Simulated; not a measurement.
# ClH3O2Si: molecular dynamics, part 2 of 2

Purpose: to follow the molecule's vibrations and see whether its bonds hold. The start is relaxed first. Runs: 150 steps of 0.5 fs at constant energy, with velocities drawn for 400 K; 150 steps of 0.5 fs under a Nosé-Hoover thermostat at 500 K. SMILES of the start: O[SiH](O)Cl.

RKS CAM-B3LYP-D4/def2-SVP.

## (10) Frames and traces

One step in 6; energies are changes from step 0:

```tsv
time (fs)	T (K)	potential energy change (meV/atom)	conserved energy change (meV/atom)
0.0	500	0.0	0.00
3.0	405	8.9	0.21
6.0	330	16.2	0.47
9.0	433	6.4	0.09
12.0	413	8.2	0.07
15.0	227	25.9	0.49
18.0	215	26.8	0.29
21.0	255	22.9	0.03
24.0	145	33.5	0.37
27.0	144	33.8	0.48
30.0	293	19.8	0.10
33.0	264	22.7	0.19
36.0	152	33.6	0.55
39.0	268	22.9	0.25
42.0	400	10.8	0.08
45.0	367	14.7	0.46
48.0	451	7.3	0.37
51.0	573	-3.7	0.02
54.0	455	8.0	0.30
57.0	375	16.2	0.51
60.0	513	3.6	0.07
63.0	513	4.2	0.11
66.0	387	16.8	0.54
69.0	472	9.3	0.22
72.0	520	5.2	0.03
75.0	371	20.1	0.47
```

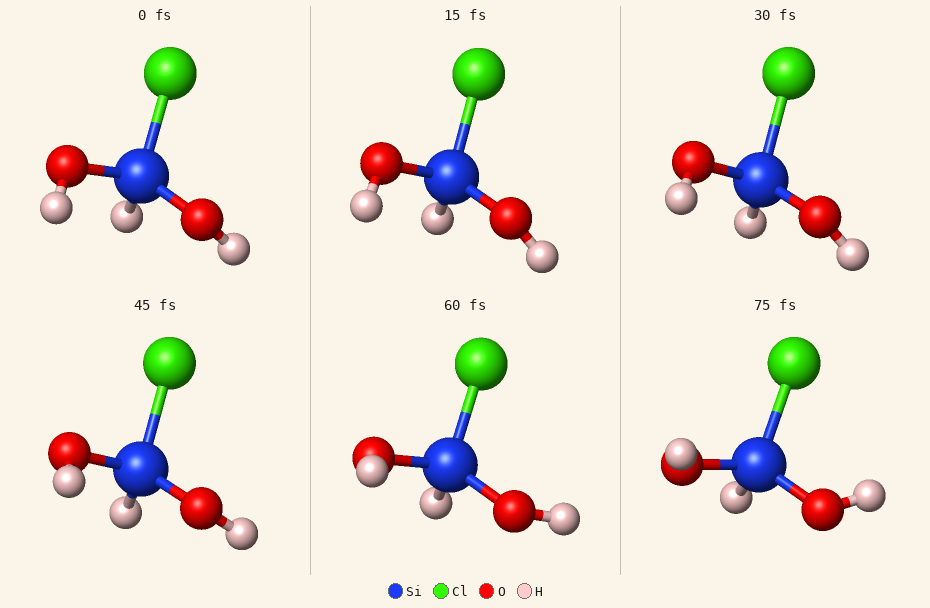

Six frames of the run, seen from a chosen angle. Sticks join atoms within a bonding distance in each frame.

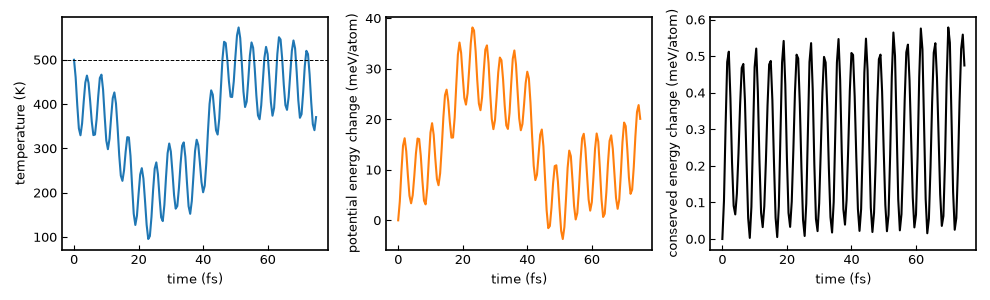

Traces against time; each panel has its own scale. The dashed line is the set temperature.

## (11) Snapshots as a file

Extended XYZ, with forces in eV/Å:

```xyz
7
time_fs=9.5 T=373 dE=0.0848
Si   -0.198   -0.261   -0.083    0.575   -1.012   -0.305
Cl   -0.163   -0.121    1.929   -0.230    0.207    0.702
O     1.385   -0.525   -0.461   -0.625   -0.457    1.971
H     1.568   -0.383   -1.358    0.664    0.356   -2.167
O    -0.594    1.103   -0.867   -1.486    0.886   -0.927
H    -1.461    1.282   -1.306    1.081   -0.324    0.733
H    -1.073   -1.421   -0.436    0.022    0.345   -0.006
7
time_fs=19.0 T=127 dE=0.2464
Si   -0.228   -0.314   -0.083    0.662    1.685   -1.240
Cl   -0.144   -0.116    1.921   -0.370    0.033    0.716
O     1.374   -0.483   -0.435   -1.114   -1.133    2.747
H     1.661   -0.341   -1.292    0.887    0.536   -2.841
O    -0.576    1.126   -0.871   -1.317   -0.084   -0.549
H    -1.365    1.416   -1.407    1.254   -0.826    1.193
H    -1.173   -1.369   -0.467   -0.004   -0.211   -0.026
7
time_fs=28.0 T=173 dE=0.2180
Si   -0.242   -0.325   -0.115    0.675    1.317    0.256
Cl   -0.135   -0.109    1.928   -0.531   -0.147    0.029
O     1.362   -0.475   -0.414   -0.740   -1.450    2.000
H     1.686   -0.251   -1.246    0.868    0.670   -2.375
O    -0.557    1.121   -0.858   -1.827    0.177   -0.904
H    -1.404    1.347   -1.336    1.381   -0.511    0.996
H    -1.215   -1.371   -0.496    0.174   -0.056    0.000
7
time_fs=37.5 T=294 dE=0.1413
Si   -0.234   -0.301   -0.141    1.033   -0.762    1.869
Cl   -0.138   -0.105    1.938   -0.622   -0.160   -0.392
O     1.363   -0.508   -0.409    0.082   -0.739   -0.043
H     1.656   -0.120   -1.226    0.417    0.261   -0.666
O    -0.561    1.107   -0.851   -1.950    0.957   -1.043
H    -1.498    1.217   -1.130    0.943    0.186    0.221
H    -1.149   -1.411   -0.528    0.097    0.257    0.054
7
time_fs=47.0 T=538 dE=-0.0079
Si   -0.196   -0.286   -0.118    0.410    0.434    0.425
Cl   -0.156   -0.105    1.939   -0.439   -0.033   -0.085
O     1.383   -0.567   -0.441    0.482    0.582   -1.287
H     1.729   -0.027   -1.189   -0.216   -0.602    0.731
O    -0.616    1.124   -0.875    0.203   -0.326    0.191
H    -1.553    1.307   -0.955   -0.231    0.151   -0.068
H    -1.085   -1.368   -0.540   -0.210   -0.206    0.093
7
time_fs=56.0 T=480 dE=0.0423
Si   -0.148   -0.266   -0.083   -0.551    0.702   -1.414
Cl   -0.183   -0.105    1.938   -0.109    0.211    0.560
O     1.407   -0.620   -0.502    0.396    1.269   -1.132
H     1.896   -0.007   -1.120   -0.872   -0.970    1.032
O    -0.674    1.131   -0.892    1.859   -1.393    0.644
H    -1.555    1.463   -0.815   -0.904    0.195    0.203
H    -1.075   -1.364   -0.451    0.181   -0.014    0.106
7
time_fs=65.5 T=398 dE=0.1101
Si   -0.110   -0.229   -0.082   -0.177   -1.144   -0.748
Cl   -0.214   -0.100    1.950    0.143    0.516    0.543
O     1.411   -0.659   -0.576    1.002    2.083   -1.001
H     2.045    0.011   -1.008   -1.620   -1.519    1.125
O    -0.696    1.094   -0.878    2.228   -0.991   -0.345
H    -1.480    1.497   -0.584   -1.706    0.905    0.659
H    -0.973   -1.416   -0.305    0.131    0.151   -0.233
7
time_fs=75.0 T=371 dE=0.1406
Si   -0.074   -0.224   -0.100   -0.247   -2.161    0.666
Cl   -0.243   -0.083    1.974    0.262    0.481   -0.252
O     1.390   -0.668   -0.651    2.334    2.151   -0.411
H     2.118    0.030   -0.799   -1.712   -1.645    0.396
O    -0.696    1.058   -0.849    1.072    0.250   -1.010
H    -1.343    1.502   -0.345   -1.360    1.148    0.795
H    -0.835   -1.443   -0.339   -0.348   -0.225   -0.183
```

On run 2: Against a set 500 K the second half averages 431 K with a spread of 86 K; 11 meV/atom has gone into potential energy, and a thermostat that acts over some 100 fs has not made it up in 75 fs. The conserved energy strays from its start by at most 0.58 meV/atom, 1.8 % of the mean kinetic energy, which is good for a step of 0.5 fs. The bonds all hold.

## (12) What came out

This closing draws on all 2 parts.

```
                                     quantity                                    value
                      relaxation of the start                 21 moves, 0.384 eV lower
                                run 1: length                      150 steps of 0.5 fs
      run 1: temperature, first and last step                            400 and 165 K
              run 1: temperature, second half             mean 139 K, from 72 to 220 K
         run 1: potential energy, second half  +24 meV/atom from this run's first step
    run 1: largest change of the total energy                            0.04 meV/atom
                run 1: bonds formed or broken                                        0
                                run 2: length                      150 steps of 0.5 fs
      run 2: temperature, first and last step                            500 and 371 K
              run 2: temperature, second half            mean 431 K, from 201 to 573 K
         run 2: potential energy, second half  +11 meV/atom from this run's first step
run 2: largest change of the conserved energy                            0.58 meV/atom
                run 2: bonds formed or broken                                        0
```

In words: Mean temperatures of the second halves: 139 K, 431 K. No bond formed or broke in any run. Averages from a run of 75 fs with 7 atoms are rough. The nuclei move classically, without zero-point motion, which matters most for hydrogen.

Wall time of the runs with 7 atoms in the input: CAM-B3LYP-D4/def2-SVP relaxation, 54 s; CAM-B3LYP-D4/def2-SVP dynamics (2 runs), 4.2 min each. They ran on 2 threads of Intel Xeon Platinum 8259CL (Skylake/Cascade Lake). Launch command: `dft run input.yaml --threads 2 --pin off --max-ram 3072MiB --backend cpu --events-out ev --progress --plain --runs-dir out`. The times give a sense of scale, and aren't a controlled comparison. The hosts were shared with other jobs. The program was a development build.
